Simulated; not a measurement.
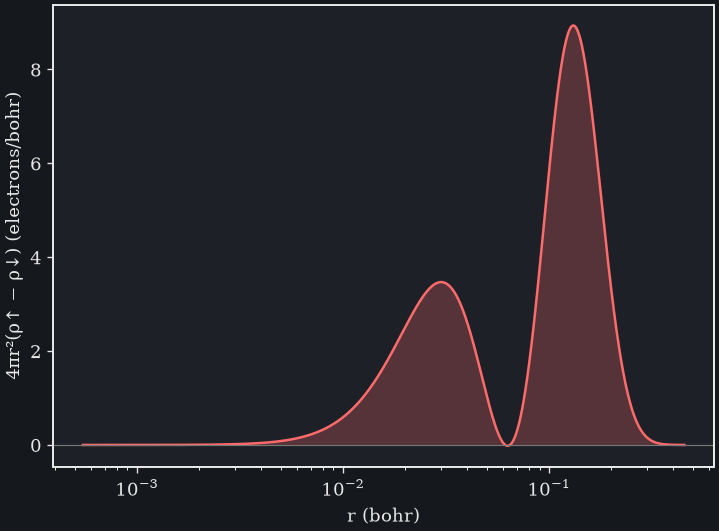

The U⁷⁹⁺ ion in the configuration [Ne] 3s2 3p1 (high spin). Theory: scalar-relativistic Kohn-Sham, r2SCAN, spin-polarised, spherical densities, finite nucleus (computed with the in-house radial solver).

```
Z 92
configuration [Ne] 3s2 3p1 4s0 3d0
relativity scalar-relativistic
functional r2scan,r2scan
spin polarised
nucleus finite rms 5.8571 fm
c 137.035999084
```

The run was one of a batch (task.json lists them), launched with:
```bash
python run_ks.py task.json out
```

The plot shows the radial spin density.

**Describe it and give its main numbers.**

The curve integrates to 1 unpaired electron, held by 3p (+1). Its largest value, 8.94 electrons/bohr, lies near r = 0.13 bohr. Regions of the opposite sign are negligible.

Cost: the run behind this needed 0.11 s on one thread of Intel Xeon Platinum 8375C. The host was shared, so the time is rough.
